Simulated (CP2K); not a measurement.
# Vinylacetaldehyde: bond lengths and angles

Vinylacetaldehyde (C₄H₆O), its geometry optimised with PBE in CP2K. Hydrogen atoms carry no label.

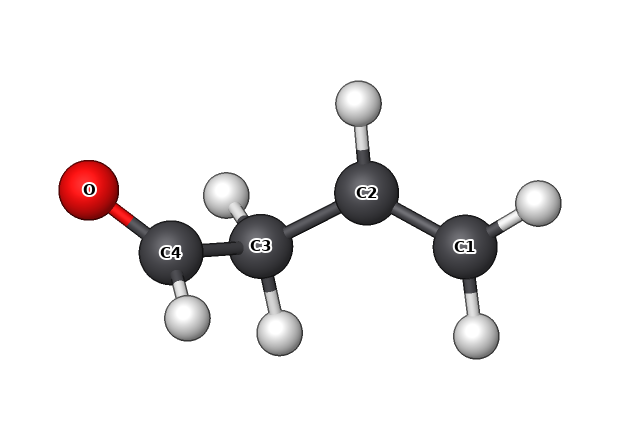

The atoms other than hydrogen don't lie in one plane. Among the bonds without hydrogen the shortest is a C–O bond with 1.219 Å, the longest a C–C bond with 1.520 Å. As a rule a carbon–carbon single bond measures about 1.54 Å, a double bond 1.34 Å and a triple bond 1.20 Å, so the lengths tell the bonds apart.

```
 bond  length (Å)
C1–C2       1.337
C2–C3       1.508
C3–C4       1.520
 C4–O       1.219
```

```
   angle  degrees
C1–C2–C3    125.0
C2–C3–C4    108.8
 C3–C4–O    124.4
```

Run time: 4.7 min on 2 threads of Arm Neoverse V1, shared host (CP2K, relaxation, PBE, C4H6O, 11 atoms, basis TZV2P-MOLOPT).
